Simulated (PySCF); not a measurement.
C7H5ClO2Ru: geometry relaxation

- system: C7H5ClO2Ru (RuCp(CO)2Cl)
- method: PBE0-D3(BJ)/def2-SVP geometry optimisation, gas phase (PySCF 2.14.0)

It belongs to a series of runs on one base structure; here: ligand: Me to Cl.

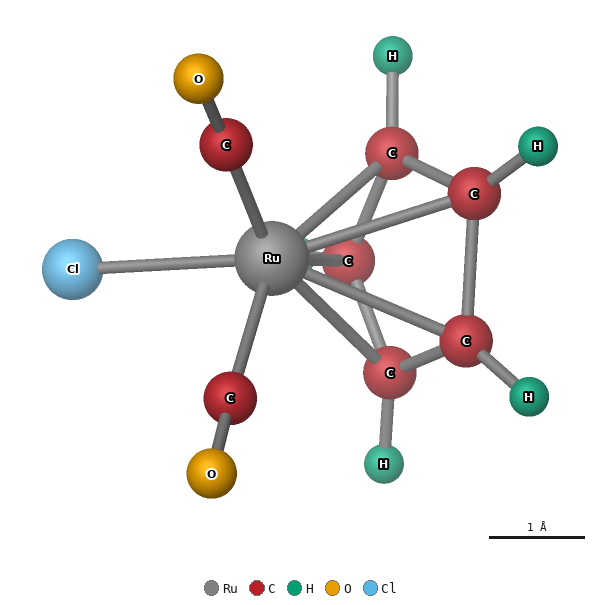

The starting structure (ball-and-stick view, seen at a tilt). Sticks mark near contacts.

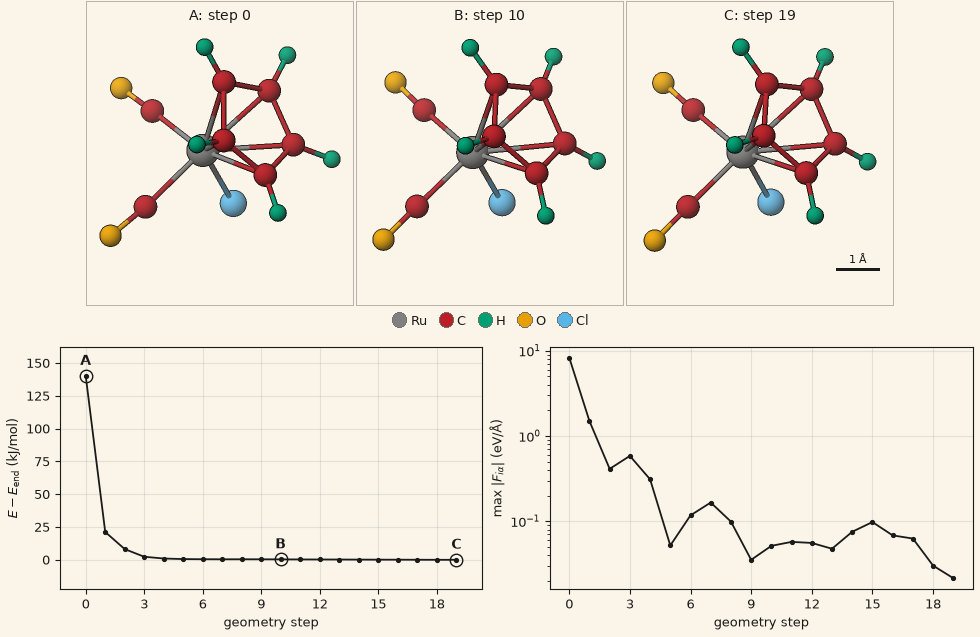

Frames of the relaxation (ball-and-stick view, seen at a tilt) above the curves, on which the letters mark them (steps are counted from 0).

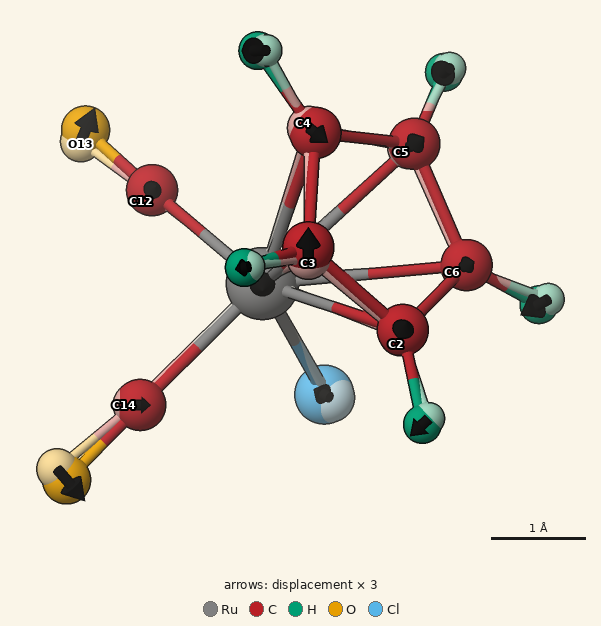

Start (faint) and end (solid) with the displacements as black arrows, magnified 3 times (ball-and-stick view, seen at a tilt). The two geometries are laid on each other by the best rigid fit. Over 19 geometry steps the energy falls by 140.2 kJ/mol. Largest force component: 8.3 eV/Å at the start, 0.021 eV/Å at the end. The largest moves after the best rigid fit, 0.16 Å, are those of H9 and O15. Largest moves by element: H 0.16 Å, O 0.16 Å, Ru 0.13 Å, C 0.12 Å, Cl 0.09 Å. Distances before and after: C3–C4 1.559 → 1.423 Å, Ru1–C14 1.953 → 1.865 Å, Ru1–Cl16 2.292 → 2.377 Å, C4–H9 1.008 → 1.089 Å. Among the angles that change: Ru1–C4–H9 135.5° → 123.0°, Ru1–C5–H10 133.6° → 123.9°, C4–C3–H8 116.7° → 125.8°. (Atoms are counted from 1 in the order of the input.)

The input that produced these results follows, with the program's output.

Input:
```
{"job": {"xc": "PBE0", "basis": "def2-SVP", "d3": "d3bj", "grid": 1, "maxiter": 30, "shake": 0.03, "kind": "geom"}, "charge": 0, "multiplicity": 1}
Ru     0.038750    -0.132050    -0.794230
C     -1.287420     0.069580     1.056720
C     -0.306340     1.065100     1.089060
C      1.108300     0.411420     1.115590
C      0.750920    -1.019620     1.058370
C     -0.653950    -1.171930     1.072050
H     -2.297960     0.256700     1.210950
H     -0.350560     2.149850     1.247950
H      1.964880     0.889160     1.348650
H      1.487420    -1.781370     1.287170
H     -1.177180    -2.147270     1.180310
C      1.478140    -0.100800    -1.894040
O      2.330130    -0.058800    -2.567670
C     -0.833140     1.239410    -1.877830
O     -1.246050     2.066810    -2.486360
Cl    -1.040290    -1.770140    -1.980260
```

The first line tells a small driver script what to run in PySCF; the rest is the geometry in Å.

Launched with:
```bash
OMP_NUM_THREADS=1 python <driver script> task.json out
```

Log:
```
step   0  E = -974.29112109  max force = 0.161495
step   1  E = -974.33642610  max force = 0.029094
step   2  E = -974.34140298  max force = 0.008001
step   3  E = -974.34362420  max force = 0.011356
step   4  E = -974.34413151  max force = 0.006034
step   5  E = -974.34429528  max force = 0.001011
step   6  E = -974.34433850  max force = 0.002281
step   7  E = -974.34435776  max force = 0.003225
step   8  E = -974.34435181  max force = 0.001926
step   9  E = -974.34436124  max force = 0.000687
step  10  E = -974.34438163  max force = 0.001001
step  11  E = -974.34440096  max force = 0.001115
step  12  E = -974.34441381  max force = 0.001084
step  13  E = -974.34442962  max force = 0.000926
step  14  E = -974.34445022  max force = 0.001464
step  15  E = -974.34446940  max force = 0.001905
step  16  E = -974.34447499  max force = 0.001328
step  17  E = -974.34449386  max force = 0.001219
step  18  E = -974.34450775  max force = 0.000587
step  19  E = -974.34450840  max force = 0.000417
optimisation converged
```

Trajectory as extended XYZ (Å, eV, eV/Å), 7 of the 20 frames kept, from step=0 to step=19:
```
16
Properties=species:S:1:pos:R:3:forces:R:3 step=0 energy=-26511.81179
Ru    0.0387   -0.1321   -0.7942   -2.0234   3.1508   1.1135
C    -1.2874    0.0696    1.0567    1.1513   0.0704   0.3172
C    -0.3063    1.0651    1.0891    4.9874   0.0985   0.2099
C     1.1083    0.4114    1.1156   -8.3044  -2.2255  -1.0965
C     0.7509   -1.0196    1.0584    1.6506   1.0720   1.2521
C    -0.6540   -1.1719    1.0720   -0.0344  -1.7763   0.5219
H    -2.2980    0.2567    1.2109   -2.1313   0.1964  -0.1468
H    -0.3506    2.1498    1.2479   -0.5688  -0.2062  -0.4051
H     1.9649    0.8892    1.3486    3.3206   1.6270   0.4134
H     1.4874   -1.7814    1.2872   -0.0275  -0.4511  -0.3549
H    -1.1772   -2.1473    1.1803    0.3834   0.6444  -0.4961
C     1.4781   -0.1008   -1.8940   -5.6067  -0.5725   4.2761
O     2.3301   -0.0588   -2.5677    6.8044   0.3366  -5.2351
C    -0.8331    1.2394   -1.8778    2.6596  -4.2332   2.6267
O    -1.2461    2.0668   -2.4864   -1.8723   3.2579  -2.2478
Cl   -1.0403   -1.7701   -1.9803   -0.3885  -0.9892  -0.7488
16
Properties=species:S:1:pos:R:3:forces:R:3 step=3 energy=-26513.24047
Ru   -0.0208   -0.0774   -0.7367   -0.0973  -0.0785  -0.2023
C    -1.2596    0.0988    1.1175    0.0896  -0.0191   0.1478
C    -0.2169    1.0919    1.1062   -0.1063  -0.0731   0.0680
C     1.0338    0.4155    1.1207    0.3097   0.1302   0.1998
C     0.7853   -0.9993    1.1617   -0.2489   0.0454   0.0860
C    -0.6259   -1.1764    1.1551    0.1081   0.1331   0.0289
H    -2.3342    0.2772    1.1390    0.0573   0.0186  -0.0579
H    -0.3452    2.1737    1.1207   -0.0594  -0.0189  -0.0275
H     2.0125    0.9021    1.1759   -0.1439  -0.1128  -0.0897
H     1.5290   -1.7883    1.2431    0.0301  -0.0152  -0.1176
H    -1.1405   -2.1354    1.1175   -0.0006   0.0041  -0.0429
C     1.4573   -0.1045   -1.8757    0.5840  -0.0346  -0.4262
O     2.3846   -0.0907   -2.5546   -0.5352  -0.0314   0.4104
C    -0.8485    1.1884   -1.8210   -0.3113   0.4352  -0.2352
O    -1.3772    2.0107   -2.4226    0.2567  -0.3994   0.2371
Cl   -1.0680   -1.8204   -1.9803    0.0674   0.0163   0.0213
16
Properties=species:S:1:pos:R:3:forces:R:3 step=6 energy=-26513.25991
Ru   -0.0426   -0.0756   -0.7305   -0.0183   0.0657   0.0475
C    -1.2357    0.1185    1.1646   -0.0087  -0.0194  -0.0089
C    -0.2014    1.1135    1.1224    0.0047   0.0090  -0.0212
C     1.0556    0.4455    1.1147   -0.0409  -0.0433  -0.0343
C     0.8054   -0.9699    1.1578    0.0394   0.0001  -0.0127
C    -0.6007   -1.1525    1.1845   -0.0245  -0.0113  -0.0212
H    -2.3083    0.2995    1.1818   -0.0060   0.0068   0.0142
H    -0.3553    2.1917    1.1165    0.0269   0.0041   0.0123
H     2.0339    0.9215    1.1060    0.0301   0.0299   0.0116
H     1.5543   -1.7593    1.1712    0.0041   0.0070   0.0036
H    -1.1130   -2.1124    1.1357    0.0036   0.0020   0.0170
C     1.4241   -0.1470   -1.8857   -0.1173   0.0118   0.0901
O     2.3466   -0.1814   -2.5582    0.1047  -0.0217  -0.0826
C    -0.8971    1.1668   -1.8281    0.0543  -0.0959   0.0338
O    -1.4343    1.9590   -2.4521   -0.0512   0.0691  -0.0557
Cl   -1.0660   -1.8516   -1.9343   -0.0011  -0.0139   0.0066
16
Properties=species:S:1:pos:R:3:forces:R:3 step=10 energy=-26513.26108
Ru   -0.0830   -0.0862   -0.7220    0.0293  -0.0335  -0.0025
C    -1.1838    0.1660    1.2230   -0.0037   0.0180  -0.0137
C    -0.1520    1.1581    1.0992    0.0100  -0.0003   0.0158
C     1.1022    0.4875    1.0486    0.0134   0.0182   0.0004
C     0.8558   -0.9251    1.1424   -0.0140  -0.0056  -0.0156
C    -0.5489   -1.1050    1.2448    0.0187   0.0057   0.0167
H    -2.2538    0.3508    1.2935    0.0007  -0.0048   0.0049
H    -0.2959    2.2374    1.0803   -0.0159  -0.0020  -0.0103
H     2.0783    0.9666    0.9837   -0.0052  -0.0111  -0.0041
H     1.6055   -1.7137    1.1342   -0.0031  -0.0044   0.0156
H    -1.0612   -2.0659    1.2536   -0.0036   0.0033  -0.0013
C     1.3380   -0.2190   -1.9247    0.0493  -0.0031  -0.0430
O     2.2390   -0.3106   -2.6233   -0.0515   0.0155   0.0346
C    -0.9864    1.0960   -1.8487   -0.0368   0.0284  -0.0082
O    -1.5532    1.8440   -2.5023    0.0160  -0.0343   0.0198
Cl   -1.1351   -1.9149   -1.8158   -0.0035   0.0101  -0.0092
16
Properties=species:S:1:pos:R:3:forces:R:3 step=13 energy=-26513.26239
Ru   -0.0949   -0.1002   -0.7177    0.0476  -0.0332  -0.0096
C    -1.1522    0.1710    1.2457    0.0042  -0.0247   0.0299
C    -0.1318    1.1693    1.0846   -0.0158   0.0122  -0.0086
C     1.1265    0.5078    1.0151   -0.0198  -0.0133   0.0169
C     0.8935   -0.9056    1.1395    0.0041   0.0050   0.0114
C    -0.5059   -1.0942    1.2779   -0.0320   0.0211  -0.0092
H    -2.2217    0.3458    1.3414   -0.0052   0.0091  -0.0050
H    -0.2923    2.2458    1.0464    0.0174   0.0010   0.0022
H     2.0973    0.9909    0.9211    0.0180   0.0105  -0.0081
H     1.6482   -1.6896    1.1422    0.0058   0.0066  -0.0191
H    -1.0126   -2.0574    1.3172    0.0096  -0.0036  -0.0015
C     1.2954   -0.2145   -1.9588   -0.0225   0.0397   0.0148
O     2.1752   -0.2776   -2.6858    0.0089  -0.0116  -0.0165
C    -1.0491    1.0492   -1.8344   -0.0101  -0.0437   0.0211
O    -1.6524    1.7665   -2.4882   -0.0149   0.0306  -0.0148
Cl   -1.1572   -1.9412   -1.7799    0.0047  -0.0058  -0.0039
16
Properties=species:S:1:pos:R:3:forces:R:3 step=16 energy=-26513.26362
Ru   -0.1147   -0.1154   -0.7097   -0.0404   0.0645   0.0156
C    -1.1035    0.1479    1.2951   -0.0017   0.0084  -0.0022
C    -0.1180    1.1724    1.0830   -0.0119  -0.0094  -0.0212
C     1.1539    0.5444    0.9711    0.0208  -0.0107  -0.0162
C     0.9653   -0.8732    1.1136    0.0007  -0.0076   0.0145
C    -0.4234   -1.0985    1.3092    0.0125  -0.0118  -0.0103
H    -2.1732    0.2983    1.4280    0.0076  -0.0090  -0.0027
H    -0.3078    2.2438    1.0374    0.0079   0.0013   0.0114
H     2.1071    1.0525    0.8294   -0.0145  -0.0039   0.0052
H     1.7425   -1.6343    1.0894   -0.0019  -0.0054  -0.0060
H    -0.9004   -2.0753    1.3743    0.0027  -0.0024   0.0054
C     1.2182   -0.1676   -2.0129   -0.0649  -0.0064   0.0590
O     2.0566   -0.1944   -2.7885    0.0683   0.0043  -0.0554
C    -1.1651    0.9835   -1.7888    0.0194  -0.0117  -0.0059
O    -1.8212    1.6717   -2.4227   -0.0153   0.0157  -0.0032
Cl   -1.1505   -1.9896   -1.7414    0.0107  -0.0159   0.0120
16
Properties=species:S:1:pos:R:3:forces:R:3 step=19 energy=-26513.26453
Ru   -0.1256   -0.1105   -0.7085   -0.0066  -0.0113  -0.0156
C    -1.0920    0.1433    1.3073    0.0007  -0.0003   0.0022
C    -0.1129    1.1718    1.0849    0.0082  -0.0040   0.0050
C     1.1602    0.5479    0.9572   -0.0048  -0.0027   0.0030
C     0.9781   -0.8704    1.0996    0.0055   0.0006  -0.0046
C    -0.4071   -1.1007    1.3106   -0.0008  -0.0024   0.0006
H    -2.1606    0.2875    1.4528   -0.0021   0.0004   0.0020
H    -0.3037    2.2433    1.0494   -0.0039  -0.0009   0.0014
H     2.1092    1.0603    0.8068    0.0044   0.0013   0.0004
H     1.7563   -1.6300    1.0603    0.0002   0.0002   0.0007
H    -0.8789   -2.0798    1.3806   -0.0015   0.0012  -0.0012
C     1.1993   -0.1596   -2.0197    0.0215   0.0025  -0.0166
O     2.0375   -0.1858   -2.7968   -0.0209   0.0057   0.0190
C    -1.1891    0.9819   -1.7823   -0.0033   0.0082   0.0026
O    -1.8530    1.6663   -2.4125    0.0034  -0.0005   0.0035
Cl   -1.1522   -1.9994   -1.7233    0.0001   0.0020  -0.0024
```

Results in brief:

```tsv
quantity	value
outcome	converged
total energy	−974.344508 hartree
dipole moment	5.52 D
point group	Cs
hardware	1 CPU thread, shared host
wall time	5.7 min
peak memory	0.98 GiB
```

The run takes a singlet; with an open-shell metal another spin state may lie lower.

Hardware used: one thread of AMD EPYC 9B45. The machine was shared with other jobs.
